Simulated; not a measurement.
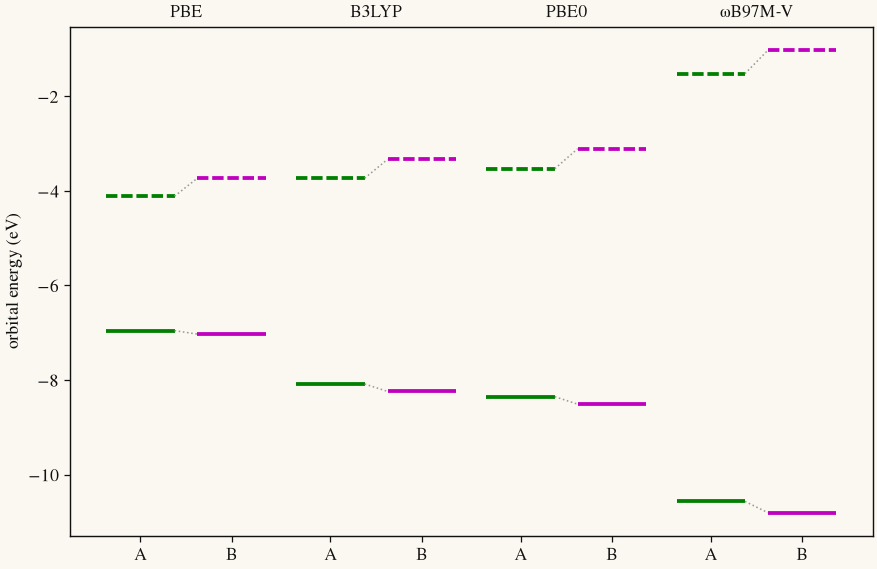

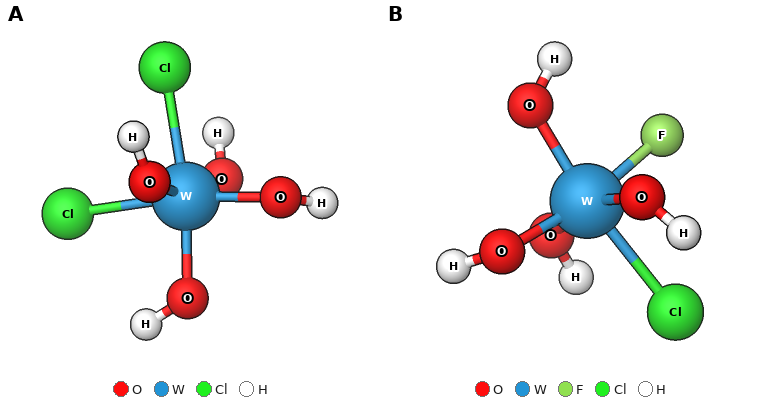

One change: A, WH₄O₄Cl₂ (SMILES [OH][W]([OH])([OH])([OH])([Cl])[Cl]), becomes B, WH₄O₄ClF (SMILES [OH][W]([OH])([OH])([OH])([F])[Cl]). Cl on W is replaced by F. HOMO (solid) and LUMO (dashed) computed in def2-TZVPP at PBE0-D4/def2-TZVP geometries, both minima by their frequencies, gas phase.

Question: What does the change do to HOMO and LUMO?

Answer: PBE: the HOMO falls by 0.07 eV, the LUMO rises by 0.38 eV, and the separation goes from 2.84 to 3.30 eV. B3LYP: the HOMO falls by 0.16 eV, the LUMO rises by 0.40 eV, and the separation goes from 4.35 to 4.91 eV. PBE0: the HOMO falls by 0.16 eV, the LUMO rises by 0.42 eV, and the separation goes from 4.82 to 5.40 eV. ωB97M-V: the HOMO falls by 0.24 eV, the LUMO rises by 0.49 eV, and the separation goes from 9.05 to 9.78 eV.

Question: Do the functionals agree on the effect?

Answer: They agree on the direction for both levels; the HOMO shift lies between −0.24 and −0.07 eV and the LUMO shift between 0.38 and 0.49 eV, while the separations themselves differ by up to 6.5 eV between functionals.

Note: core potentials past krypton; spin-orbit coupling is left out, and with W it can shift these values.
